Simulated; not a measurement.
# Stack of 1T-HfS2 under 1T-MnBrI, unshifted in a perpendicular field

Wanted: the out-of-plane response of the stack of 1T-HfS2 under 1T-MnBrI, unshifted. A positive field points along +c.

Method: plane-wave DFT, PBE-D3(BJ), built-in PAW.

### Step 1. Starting point

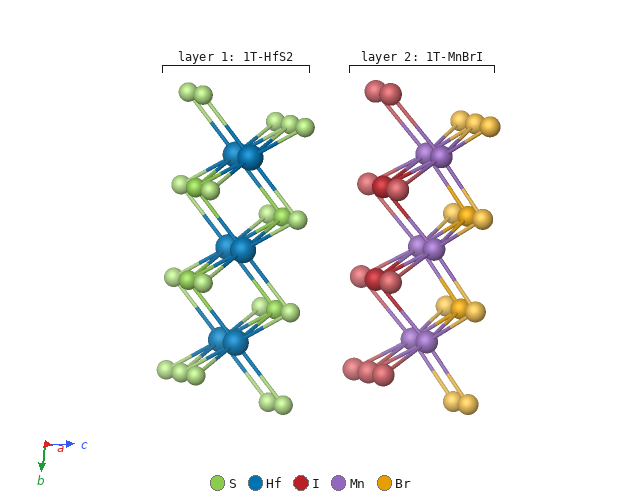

The cell as given, from the side, with the c axis across the page (sulfur green, hafnium blue, iodine red, manganese purple, bromine orange). 1×2×1 cells are drawn. Some periodic images of atoms are drawn too.

The cell holds 6 atoms: 2 S, 1 Hf, 1 I, 1 Mn and 1 Br. Cell: a = 3.653 Å, b = 3.653 Å, c = 49.992 Å, α = 90.0°, β = 90.0°, γ = 120.0°. Regions: layer 1: 1T-HfS2, 3 atoms (2 S and 1 Hf); layer 2: 1T-MnBrI, 3 atoms (1 I, 1 Mn and 1 Br). Vacuum lies along c.

Coordinates:

```cif
data_structure
_symmetry_space_group_name_H-M 'P 1'
_symmetry_Int_Tables_number 1
_cell_length_a 3.6532
_cell_length_b 3.6532
_cell_length_c 49.9917
_cell_angle_alpha 90.000
_cell_angle_beta 90.000
_cell_angle_gamma 120.000
_cell_volume 577.80
loop_
_atom_site_label
_atom_site_type_symbol
_atom_site_fract_x
_atom_site_fract_y
_atom_site_fract_z
_atom_site_occupancy
S1 S 0.66667 0.33333 0.40507 1
Hf2 Hf 0.00000 0.00000 0.43719 1
S3 S 0.33333 0.66667 0.46932 1
I4 I 0.66667 0.33333 0.53233 1
Mn5 Mn 0.00000 0.00000 0.56683 1
Br6 Br 0.33333 0.66667 0.59493 1
```

### Step 2. Relaxing the slab

The starting cell is a guess, so the in-plane lattice and the atoms are relaxed first, with the slab cut off from its images along the normal.

input.yaml reads:

```yaml
crystal:
  lattice:
    - [3.6532015, 0.0, 0.0]
    - [-1.82660075, 3.1637653041, 0.0]
    - [0.0, 0.0, 49.9916612232]
  atoms:
    - { symbol: S, position: [0.6666666667, 0.3333333333, 0.4050675554] }
    - { symbol: Hf, position: [0.0, 0.0, 0.4371945053] }
    - { symbol: S, position: [0.3333333333, 0.6666666667, 0.4693214551] }
    - { symbol: I, position: [0.6666666667, 0.3333333333, 0.5323319638] }
    - { symbol: Mn, position: [0.0, 0.0, 0.5668328957], spin: 4.0 }
    - { symbol: Br, position: [0.3333333333, 0.6666666667, 0.5949324446] }
  periodic: [true, true, false]
magnetization:
  spin_polarized: true
kpoints:
  mp_grid: { grid: [12, 12, 1] }
hamiltonian:
  xc: pbe
  dispersion: d3bj
scf:
  occupations: { method: fermi_dirac, width: 0.05 }
  convergence: { dr2_threshold: 1.0e-09 }
relax:
  f_tol: 0.004
  max_steps: 90
  cell: {}
output:
  write_potential: true
  write_density: true
  volumetric_format: npy
```

Launch:

```
> dft run input.yaml --threads 4 --pin off --max-ram 12288MiB --backend cpu --events-out ev --progress --plain --runs-dir out
```

Numbers of over 12 decimals in the logs are rounded to 6 here.

Output:

```text
Warning: relax.cell: scf.convergence.dr2_threshold = 1e-9 eV is looser than the 1.57925965837e-10 eV advised for a relaxation that steers and ends on the stress (1e-10 eV for each atom of the cell: 6, times the square of relax.cell.stress_2d_tol = 0.05 N/m over 19.5 Å (the atoms' height at the walk's start and 5 Å past either face), 2.565e-2 GPa, over a crystal's default 0.05). What an SCF threshold leaves in a stress goes as its square root, and in the free energy as the threshold itself, and one threshold admits the most on a small cell: [figures from the program's tests cut] Set scf.convergence.dr2_threshold to 1.57925965837e-10 eV or tighter. [rest of the remark cut]
Engine: dft, x86_64-unknown-linux-gnu
Pseudopotentials: kind: paw
Pseudopotential: S, paw, valence charge 6, recommended cutoff 420 eV (normal), S.paw
Pseudopotential: Hf, paw, valence charge 26, recommended cutoff 420 eV (normal), Hf.paw
Pseudopotential: I, paw, valence charge 17, recommended cutoff 420 eV (normal), I.paw
Pseudopotential: Mn, paw, valence charge 15, recommended cutoff 420 eV (normal), Mn.paw
Pseudopotential: Br, paw, valence charge 7, recommended cutoff 420 eV (normal), Br.paw
Functional definition: PBE
  parameter kappa = 0.804
  parameter beta = 0.066725
  exchange = pbe_x(kappa = kappa, mu = beta*pi^2/3)
  correlation = pbe_c(beta = beta)
Crystal: 6 atoms, lattice volume = 577.797 Å³
Basis set: ecut = 420 eV, 11135 PW (Γ), exchange–correlation on 50×50×720 points (8 copies of the dense FFT grid, shifted against one another)
Bands: 49, of which v1, the nominal top of the filled ones, is band 39 counted from 1 (38 counted from 0)
Symmetry: 6 space group operations
Space group: P3m1 (ITA 156), of the structure as read, at distance tolerance 8.3e-5 Å
Magnetic group: BNS 156.49 (UNI 1279), of the structure as read, at distance tolerance 8.3e-5 Å
k-points: 19 of 144 (time reversal used)
Non-local potential: S, projectors of the file, l = 0: 2, l = 1: 2, l = 2: 2
Non-local potential: Hf, projectors of the file, l = 0: 3, l = 1: 2, l = 2: 2, l = 3: 3
Non-local potential: I, projectors of the file, l = 0: 2, l = 1: 2, l = 2: 2, l = 3: 2
Non-local potential: Mn, projectors of the file, l = 0: 3, l = 1: 2, l = 2: 3, l = 3: 1
Non-local potential: Br, projectors of the file, l = 0: 2, l = 1: 2, l = 2: 2
PAW form: soft (Blöchl's): semilocal exchange-correlation on the pseudo side does not see the compensation charge
PAW one-centre angular grid: S, 110 points (default); XC on 64 Gauss nodes
PAW one-centre angular grid: Hf, 590 points (default); XC on 64 Gauss nodes
PAW one-centre angular grid: I, 590 points (default); XC on 64 Gauss nodes
PAW one-centre angular grid: Mn, 590 points (default); XC on 64 Gauss nodes
PAW one-centre angular grid: Br, 110 points (default); XC on 64 Gauss nodes
Starting moments: Σ|m| = 4 μB on 1 of 6 sites
Initial wavefunctions: pseudopotential atomic-orbital guess
Functional: x = pbe(κ = 0.804, μ = 0.219515), c = pbe(β = 0.066725)
SCF iter   1: F=—  HF=-31727.937633 eV  |F-HF|=—  |Δ(HF+E_count)|=         —  Δρ=1.49e-2 (↑1.49e-2 ↓1.14e-2)  dr2=5.77e0  dr2_m=4.19e-1  M=4.650 μB ∫|m|=4.652 μB  β_m=0.30  ethr=3.10e-3  ⟨swp⟩=17.6  Hψ=12598  notcnv=0  defer=17
Mixer restart at iter 1: flushing history
preconditioner: auto → LDOS  [metal: Δε(μ)=0.011 eV  Ē_g=10.583 eV  σ=0.050 eV  W_gap=0.05  n_scr=30 (ndim 8)  ℏωp=11.0 eV  f_vac=0.737  D(μ)=3.35/eV (n_scr^D=16)]
spin=Collinear: LDOS preconditioning applied to the charge; magnetization (m = ρ↑ − ρ↓) channel mixes plain (no charge-response kernel on spin).
SCF iter   2: F=—  HF=-31727.508670 eV  |F-HF|=—  |Δ(HF+E_count)|=   4.29e-1  Δρ=1.01e-2 (↑1.01e-2 ↓8.30e-3)  dr2=2.12e0  dr2_m=2.39e-1  M=4.773 μB ∫|m|=4.774 μB  β_m=0.53  ethr=3.10e-3  ⟨swp⟩=2.9  Hψ=3045  notcnv=0  defer=115
SCF iter   3: F=—  HF=-31727.630441 eV  |F-HF|=—  |Δ(HF+E_count)|=   1.22e-1  Δρ=3.13e-3 (↑2.15e-3 ↓3.13e-3)  dr2=8.75e-2  dr2_m=1.17e-2  M=4.933 μB ∫|m|=4.939 μB  β_m=0.65  ethr=2.75e-3  ⟨swp⟩=4.3  Hψ=3870  notcnv=0  defer=115
SCF iter   4: F=—  HF=-31727.661471 eV  |F-HF|=—  |Δ(HF+E_count)|=         —  Δρ=1.16e-3 (↑1.16e-3 ↓7.61e-4)  dr2=3.69e-2  dr2_m=1.79e-3  M=4.956 μB ∫|m|=4.958 μB  β_m=0.65  ethr=1.14e-4  ⟨swp⟩=3.9  Hψ=4782  notcnv=0  defer=128
SCF iter   5: F=—  HF=-31727.659755 eV  |F-HF|=—  |Δ(HF+E_count)|=   1.72e-3  Δρ=2.61e-4 (↑2.61e-4 ↓2.38e-4)  dr2=9.55e-3  dr2_m=8.41e-5  M=4.956 μB ∫|m|=4.957 μB  β_m=0.63  ethr=4.79e-5  ⟨swp⟩=2.8  Hψ=3155  notcnv=0  defer=128
SCF iter   6: F=—  HF=-31727.659777 eV  |F-HF|=—  |Δ(HF+E_count)|=   2.21e-5  Δρ=1.26e-4 (↑1.26e-4 ↓1.24e-4)  dr2=9.66e-4  dr2_m=9.32e-6  M=4.953 μB ∫|m|=4.954 μB  β_m=0.57  ethr=1.24e-5  ⟨swp⟩=2.8  Hψ=2964  notcnv=0  defer=128
SCF iter   7: F=—  HF=-31727.659748 eV  |F-HF|=—  |Δ(HF+E_count)|=   2.92e-5  Δρ=5.55e-5 (↑5.55e-5 ↓4.72e-5)  dr2=2.60e-4  dr2_m=5.76e-6  M=4.952 μB ∫|m|=4.953 μB  β_m=0.53  ethr=1.25e-6  ⟨swp⟩=3.1  Hψ=3524  notcnv=0  defer=128
SCF iter   8: F=—  HF=-31727.659746 eV  |F-HF|=—  |Δ(HF+E_count)|=   1.46e-6  Δρ=2.12e-5 (↑2.12e-5 ↓1.61e-5)  dr2=2.78e-5  dr2_m=9.87e-7  M=4.951 μB ∫|m|=4.953 μB  β_m=0.59  ethr=3.37e-7  ⟨swp⟩=2.1  Hψ=2660  notcnv=0  defer=128
SCF iter   9: F=—  HF=-31727.659747 eV  |F-HF|=—  |Δ(HF+E_count)|=   4.75e-7  Δρ=9.38e-6 (↑9.38e-6 ↓8.55e-6)  dr2=8.92e-7  dr2_m=2.29e-7  M=4.950 μB ∫|m|=4.952 μB  β_m=0.68  ethr=3.61e-8  ⟨swp⟩=2.6  Hψ=3201  notcnv=0  defer=128
SCF iter  10: F=—  HF=-31727.659749 eV  |F-HF|=—  |Δ(HF+E_count)|=   2.53e-6  Δρ=3.54e-6 (↑3.54e-6 ↓2.28e-6)  dr2=2.42e-7  dr2_m=1.83e-8  M=4.950 μB ∫|m|=4.952 μB  β_m=0.63  ethr=1.16e-9  ⟨swp⟩=3.2  Hψ=4029  notcnv=0  defer=128
SCF iter  11: F=—  HF=-31727.659750 eV  |F-HF|=—  |Δ(HF+E_count)|=   1.89e-7  Δρ=1.20e-6 (↑1.20e-6 ↓1.04e-6)  dr2=3.45e-8  dr2_m=3.49e-9  M=4.950 μB ∫|m|=4.952 μB  β_m=0.61  ethr=3.14e-10  ⟨swp⟩=2.9  Hψ=3797  notcnv=0  defer=128
SCF iter  12: F=—  HF=-31727.659749 eV  |F-HF|=—  |Δ(HF+E_count)|=   1.20e-8  Δρ=4.21e-7 (↑4.21e-7 ↓3.68e-7)  dr2=5.75e-9  dr2_m=5.60e-10  M=4.950 μB ∫|m|=4.952 μB  β_m=0.61  ethr=4.48e-11  ⟨swp⟩=3.1  Hψ=3722  notcnv=0  defer=128
SCF iter  13: F=-31727.659750 eV  HF=-31727.659749 eV  |F-HF|=2.07e-9  |Δ(HF+E_count)|=   3.69e-9  Δρ=1.71e-7 (↑1.60e-7 ↓1.71e-7)  dr2=7.34e-10  dr2_m=1.17e-10  M=4.950 μB ∫|m|=4.952 μB  ethr=1.30e-12  ⟨swp⟩=9.8  Hψ=15008  notcnv=0
[...]
iter 1 solved again at ethr=1.42e-6 eV; its pass at ethr=3.10e-3 eV (dr2=1.09e-3 eV) is discarded
SCF iter   1: F=—  HF=-31728.343161 eV  |F-HF|=—  |Δ(HF+E_count)|=         —  Δρ=1.10e-4 (↑1.09e-4 ↓1.10e-4)  dr2=8.05e-6  dr2_m=2.41e-7  M=4.986 μB ∫|m|=4.987 μB  β_m=0.65  ethr=1.42e-6  ⟨swp⟩=5.3  Hψ=20644  notcnv=0
preconditioner: auto → LDOS  [metal: Δε(μ)=0.089 eV  Ē_g=10.770 eV  σ=0.050 eV  W_gap=0.37  n_scr=26 (ndim 8)  ℏωp=10.8 eV  f_vac=0.744  D(μ)=0.46/eV (n_scr^D=4)]
spin=Collinear: LDOS preconditioning applied to the charge; magnetization (m = ρ↑ − ρ↓) channel mixes plain (no charge-response kernel on spin).
SCF iter   2: F=—  HF=-31728.350828 eV  |F-HF|=—  |Δ(HF+E_count)|=   7.67e-3  Δρ=3.92e-5 (↑3.92e-5 ↓3.89e-5)  dr2=3.29e-6  dr2_m=8.83e-8  M=4.986 μB ∫|m|=4.987 μB  β_m=0.47  ethr=1.05e-8  ⟨swp⟩=3.9  Hψ=4874  notcnv=0
SCF iter   3: F=—  HF=-31728.351620 eV  |F-HF|=—  |Δ(HF+E_count)|=   7.91e-4  Δρ=2.59e-5 (↑2.58e-5 ↓2.59e-5)  dr2=9.08e-7  dr2_m=2.36e-8  M=4.986 μB ∫|m|=4.987 μB  β_m=0.50  ethr=4.28e-9  ⟨swp⟩=2.9  Hψ=3600  notcnv=0
SCF iter   4: F=—  HF=-31728.352226 eV  |F-HF|=—  |Δ(HF+E_count)|=   6.06e-4  Δρ=1.17e-5 (↑1.17e-5 ↓1.17e-5)  dr2=1.75e-7  dr2_m=1.03e-8  M=4.986 μB ∫|m|=4.987 μB  β_m=0.49  ethr=1.18e-9  ⟨swp⟩=3.2  Hψ=3589  notcnv=0
SCF iter   5: F=—  HF=-31728.352457 eV  |F-HF|=—  |Δ(HF+E_count)|=   2.31e-4  Δρ=2.69e-6 (↑2.69e-6 ↓2.62e-6)  dr2=3.05e-8  dr2_m=2.06e-9  M=4.986 μB ∫|m|=4.987 μB  β_m=0.49  ethr=2.27e-10  ⟨swp⟩=3.9  Hψ=4471  notcnv=0
SCF iter   6: F=—  HF=-31728.352493 eV  |F-HF|=—  |Δ(HF+E_count)|=   3.62e-5  Δρ=6.28e-7 (↑6.28e-7 ↓6.00e-7)  dr2=4.36e-9  dr2_m=6.74e-10  M=4.986 μB ∫|m|=4.987 μB  β_m=0.63  ethr=3.96e-11  ⟨swp⟩=3.9  Hψ=4319  notcnv=0  defer=4
SCF iter   7: F=—  HF=-31728.352496 eV  |F-HF|=—  |Δ(HF+E_count)|=   2.34e-6  Δρ=2.70e-7 (↑2.70e-7 ↓1.68e-7)  dr2=1.14e-9  dr2_m=1.83e-10  M=4.986 μB ∫|m|=4.987 μB  β_m=0.60  ethr=5.66e-12  ⟨swp⟩=3.3  Hψ=3706  notcnv=0  defer=6
iter 8 met the thresholds in force, and the SCF goes on: an eigenvalue changes by 0.86 meV, over its tolerance of 0.05 meV (output.eigenvalues, Limitations)
SCF iter   8: F=-31728.352496 eV  HF=-31728.352496 eV  |F-HF|=8.07e-8  |Δ(HF+E_count)|=   1.13e-8  Δρ=1.49e-7 (↑9.41e-8 ↓1.49e-7)  dr2=3.08e-10  dr2_m=5.68e-11  M=4.986 μB ∫|m|=4.987 μB  β_m=0.59  ethr=1.30e-12  ⟨swp⟩=16.8  Hψ=15164  notcnv=0
iter 9 met the thresholds in force, and the SCF goes on: an eigenvalue changes by 0.34 meV, over its tolerance of 0.05 meV (output.eigenvalues, Limitations)
SCF iter   9: F=-31728.352496 eV  HF=-31728.352496 eV  |F-HF|=4.15e-8  |Δ(HF+E_count)|=   3.98e-8  Δρ=5.63e-8 (↑5.63e-8 ↓5.57e-8)  dr2=4.49e-11  dr2_m=1.24e-11  M=4.986 μB ∫|m|=4.987 μB  β_m=1.00  ethr=1.00e-12  ⟨swp⟩=8.1  Hψ=11289  notcnv=0
Mixer restart at iter 9: flushing history
SCF iter  10: F=-31728.352496 eV  HF=-31728.352496 eV  |F-HF|=7.28e-12  |Δ(HF+E_count)|=   4.22e-8  Δρ=7.22e-8 (↑4.68e-8 ↓7.22e-8)  dr2=8.21e-10  dr2_m=2.31e-12  M=4.986 μB ∫|m|=4.987 μB  ethr=1.00e-12  ⟨swp⟩=9.5  Hψ=11666  notcnv=0
SCF 7 converged in 10 iterations: F = -31728.352496 eV  dr2 = 8.21e-10
relax step   7: F+E_penalty+E_count = -31728.35249563 eV  Δ(F+E_penalty+E_count) = -1.103e-3 eV  max|allowed force component| = 3.240e-3 eV/Å  Δτ_max = 0.0000 Å  P = -0.007 N/m  Ω = 604.880 Å³  fix = [c, alpha, beta]  reactions: c -0.000 N/m  stress off target by 7.45e-3 N/m on what of the cell is left free  SCF on the basis re-selected at this cell (its energy is not comparable with the rows above)  (10 SCF iters)
basis re-selected at this cell: Δ(F+E_penalty+E_count) = -1.103e-3 eV, ΔP = -0.001 N/m vs the last step (what re-selecting the basis moved, of the pressure what is left beyond the Pulay correction that the steps carried, after the strain that the cell walked since its last selection, with what the two solves' SCF thresholds leave and, on support functions, any second-order correction that the steps lacked; it is no m [...]
WARN: The output density's exchange-correlation potential varies sharply where the density is thin. Do not read a vacuum level from v_tot or v_xc, or from such a field of the output density. On a cell that repeats whose density bears no net charge and no dipole along the vacuum's axis use v_es (v_loc + v_h of the components); under efield.dipole_correction with no amplitude use v_es + v_field, which holds any externa [...]
SCF converged after 10 iterations
an eigenvalue changed by more than its tolerance at an iteration that met the thresholds in force, so the SCF went on 2 times, its first undamped step at iteration 9: the last check found none over its tolerance
Magnetization: 4.9855 μB (40.9928 up, 36.0072 down)
Absolute magnetization: 4.9865 μB (∫|ρ↑−ρ↓|, with the PAW one-centre terms)
Spin contamination: 0.0193 ħ² per cell (⟨S²⟩ above its minimum at these occupations)
Per-site moments (μB) at R_I (Å): [(0.00105791, 1.060604), (0.00331299, 1.060604), (0.00180125, 1.061681), (0.129491, 1.161254), (4.314335, 1.095328), (0.114662, 1.095328)]
Free energy (F): -31728.352496 eV
Harris-Foulkes:  -31728.352496 eV  (|F-HF|=7.28e-12)
Internal energy: -31728.348368 eV  (E = F + TS)
E sigma→0 (E₀):  -31728.350432 eV
Entropy (-TS):   -0.004128 eV (-0.688 meV/atom)
Fermi energy:    -5.041125 eV
--- Per-component energies (eV) ---
  E_band       = -2001.183095
  E_kinetic    = 1255.034577
  E_local      = -405173.581557  (includes V_loc(G=0)·N_el)
  E_nonlocal   = -953.776415
  E_hartree    = 201503.703296
  E_xc         = -996.800926
  E_vxc        = -813.721831  (∫ρ·V_xc dr)
  E_paw        = -16497.801797  (= ΣΔE_a)
  E_vpaw       = 677.449818  (= ΣTr[D̂ρ^β])
  E_aug_tail   = -0.000004  (compensation charges beyond the density's cutoff)
  E_ewald      = 189136.594004
  E_disp       = -1.719546  (pairwise vdW)
  E_smearing   = -0.004128  (= −TS)
  E_closure    = -0.000000  (closes the sum)
  Σ components = -31728.352496   (vs F -31728.352496, Δ=0.00e0)
--- Forces (eV/Å), atoms counted from 1 ---
  atom   1  S      0.00000000     0.00000000     0.00159779
  atom   2  Hf     0.00000000     0.00000000    -0.00017149
  atom   3  S      0.00000000    -0.00000000     0.00162315
  atom   4  I      0.00000000    -0.00000000    -0.00323945
  atom   5  Mn     0.00000000    -0.00000000     0.00002879
  atom   6  Br     0.00000000     0.00000000     0.00016449
  max |Σ_I F_I| component: 3.27e-6 eV/Å
--- 2D stress c σ (N/m, compression-positive) ---
       -0.007452       0.000000       0.000000
        0.000000      -0.007452      -0.000000
        0.000000      -0.000000      -0.000000
  P = ½ c Tr σ = -0.0075 N/m
--- Band table (eV; the first three rows and the last of 38) ---
  k-point 0 ↑: bands = [... 35 lower, -6.6472, -6.6472, -6.5516, -6.5516, -5.0483, -5.0483, -4.4177, -4.4177, ... 6 higher]
  k-point 1 ↑: bands = [... 35 lower, -6.8468, -6.7427, -6.7202, -6.6562, -5.3961, -5.1177, -4.3746, -4.1894, ... 6 higher]
  k-point 2 ↑: bands = [... 35 lower, -7.0942, -7.0335, -6.7447, -6.7056, -5.9632, -5.2733, -4.4646, -3.7059, ... 6 higher]
  k-point 18 ↓: bands = [... 35 lower, -7.8518, -3.8608, -3.6314, -3.6179, -3.5771, -3.1651, -2.8805, -2.8095, ... 6 higher]
  the weakly bound empty levels are not read free of the cell's end (no_gap_told)
--- Relaxed structure (6 steps of the walk, 6 accepted, 1 SCFs on fresh bases) ---
  F+E_penalty+E_count = -31728.35249563 eV   max|allowed force component| = 3.240e-3 eV/Å   (the final SCF, on the basis selected at the relaxed cell)
  cell:  # Å, volume = 604.8803 Å³
    - [3.737839, 3.1322208739179954e-18, 0]
    - [-1.868920, 3.237064, 0]
    - [0, 0, 49.9916612232]
  atoms:
    - { symbol: S, position: [0.666667, 0.333333, 0.409840] }
    - { symbol: Hf, position: [9.199278016469798e-19, 0, 0.437800] }
    - { symbol: S, position: [0.333333, 0.666667, 0.465856] }
    - { symbol: I, position: [0.666667, 0.333333, 0.529638] }
    - { symbol: Mn, position: [-1.5703556685306689e-18, 0, 0.565799] }
    - { symbol: Br, position: [0.333333, 0.666667, 0.596748] }
```

It took 2.5 min on 4 threads of Intel Xeon 6975P-C (Granite Rapids), shared host; peak memory 1.7 GiB.

The steps of the relaxation:

| step | energy less that of the first step (eV) | largest force component (eV/Å) | volume (Å³) |
| --- | --- | --- | --- |
| 1 | 0.0000 | 1.8167 | 577.80 |
| 2 | -0.6445 | 0.3469 | 583.61 |
| 3 | -0.6842 | 0.1692 | 597.73 |
| 4 | -0.6846 | 0.1089 | 608.37 |
| 5 | -0.6916 | 0.0070 | 605.02 |
| 6 | -0.6916 | 0.0034 | 604.88 |
| 7* | -0.6927 | 0.0032 | 604.88 |

Relaxation steps marked * repeat the geometry before them on a plane-wave basis chosen anew for their cell, so energy and pressure can jump there.

The run keeps the 6 symmetry operations that it works with, so distortions that break them were not tested.

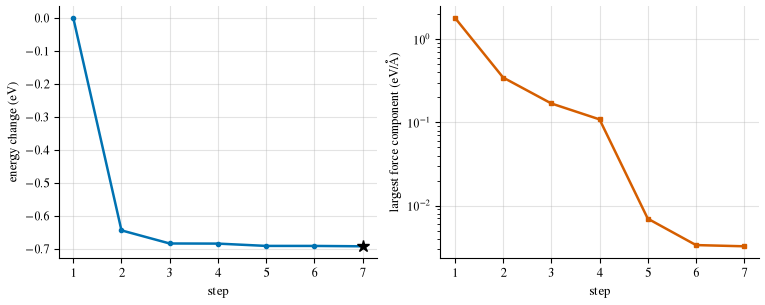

Energy and largest force along the relaxation. Stars mark steps on a basis chosen anew.

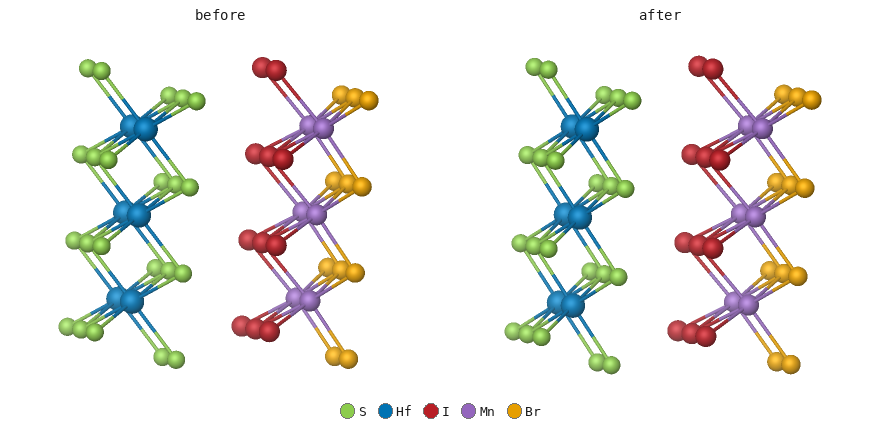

The structure before and after the relaxation, drawn at the same scale.

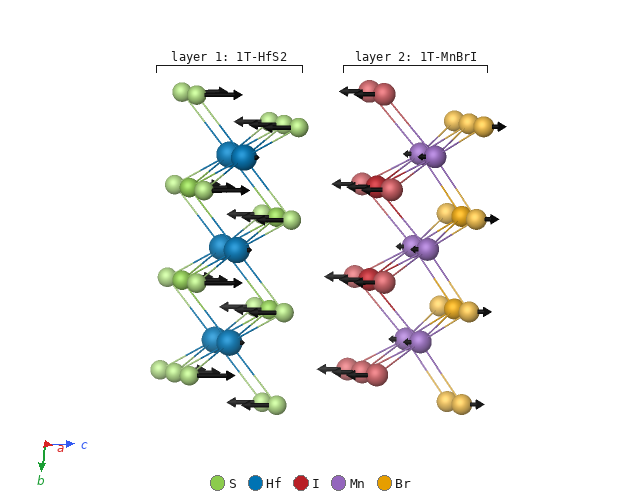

Displacements in the relaxation, exaggerated, measured against the changing cell; the longest in the cell stands for 0.24 Å. 1×2×1 cells are drawn. Some periodic images of atoms are drawn too.

| cell as run | before | after | change |
| --- | --- | --- | --- |
| a (Å) | 3.653 | 3.738 | +2.3 % |
| b (Å) | 3.653 | 3.738 | +2.3 % |

The atoms that moved most (Å, along periodic axes as changes of fractional coordinates times the final cell, across vacuum about the mean position):

| atom | dx | dy | dz | length |
| --- | --- | --- | --- | --- |
| S1 | 0.000 | 0.000 | 0.239 | 0.239 |
| S3 | 0.000 | 0.000 | -0.173 | 0.173 |
| I4 | 0.000 | 0.000 | -0.135 | 0.135 |
| Br6 | 0.000 | 0.000 | 0.091 | 0.091 |
| Mn5 | 0.000 | 0.000 | -0.052 | 0.052 |
| Hf2 | 0.000 | 0.000 | 0.030 | 0.030 |

Final coordinates:

```xyz
6
Lattice="3.7378 0.0000 0.0000 -1.8689 3.2371 0.0000 0.0000 0.0000 49.9917" Properties=species:S:1:pos:R:3
S     1.8689    1.0790   20.4886
Hf    0.0000    0.0000   21.8863
S     0.0000    2.1580   23.2889
I     1.8689    1.0790   26.4775
Mn    0.0000    0.0000   28.2852
Br    0.0000    2.1580   29.8324
```

Numbers from this step:

```yaml
energy_at_zero_smearing: -31728.3504 eV
total_moment: 4.986 μB
site_moments: 0.001058, 0.003313, 0.001801, 0.1295, 4.314, 0.1147 μB
```

[end of part 1 of 4]

[Logs are printed without paths, hosts, clocks, repeated set-up lines and the standing remarks that a program may print on its own settings, such as how far it seeks lower states.]

[Hosts, paths, dates, database ids (printed as entryN), source tags and the programs' standing remarks are cut or masked in the printed files.]

[Maps of the electrostatic potential energy from the program leave out the sawtooth potential of an applied field or a dipole correction, so their vacuum need not be flat; planar profiles and work functions include it.]
